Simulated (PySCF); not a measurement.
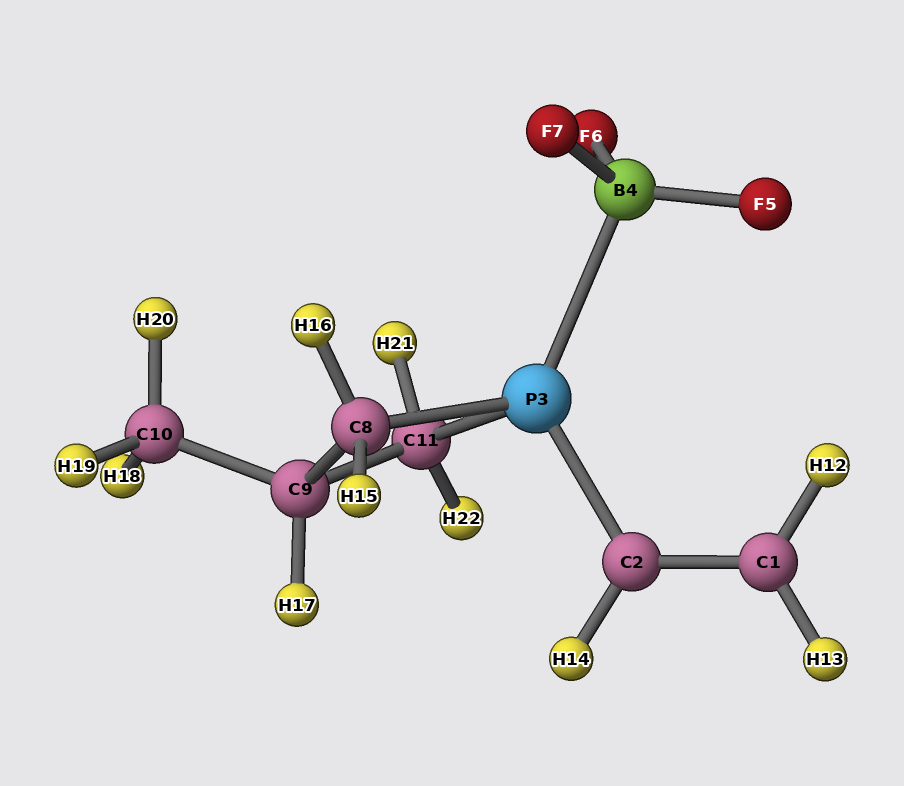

The questions are on isotropic NMR shieldings of the C atoms. The geometry was computed by an optimisation with GFN2-xTB. No frequency run is at hand to confirm it as a minimum. Method: GIAO PBE0/pcSseg-1 NMR shielding, non-relativistic, gas phase (PySCF 2.14.0).

Give the isotropic NMR shieldings of the C atoms atom by atom.

| atom | σ (ppm) |
| --- | --- |
| C1 | 39.3 |
| C2 | 49.8 |
| C8 | 155.6 |
| C9 | 155.6 |
| C10 | 160.0 |
| C11 | 155.4 |

The geometry is semi-empirical. Around B, P such bond lengths and angles can be off by a tenth of an ångström or more and by several degrees, and values that hang on the shape move with them.

The PBE0/pcSseg-1 NMR shielding run behind this (22 atoms in its input) took 2.6 min (wall time) on one thread (processor not recorded).
